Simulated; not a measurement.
# States layer by layer in O/Cu(110)

The density of states of O/Cu(110), projected onto the atoms of each layer (PBE, 6 × 6 k-points in the plane). Symbols along the top name the layers, the dashed line is the Fermi level. The brightest or darkest 1 % of values share one colour.

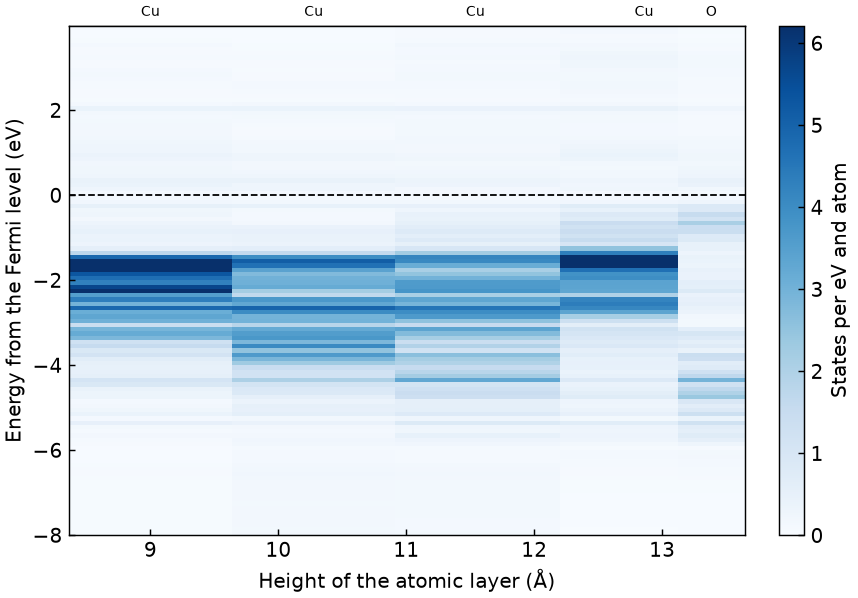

The filled O states in this window gather around −4.5 eV: 41 % of them lie within 0.75 eV of it. Within 1 eV of the Fermi level the O layer at 13.4 Å has the most states, 0.67 per eV and atom, and the Cu layer at 10.3 Å the fewest, 0.27. There is one O atom to 18.4 Å² of surface. O sits on the upper face alone, in hollows; whether it would rather sit elsewhere isn't told here. The lower face is bare.

Unless a measurement is named, the values are calculated.

Run time: 8.8 min on 4 threads of Arm Neoverse V1, shared host (relaxation of atoms and DOS, PBE, Cu8O, 18 atoms, k-mesh 6×6×1, cutoff 420 eV).
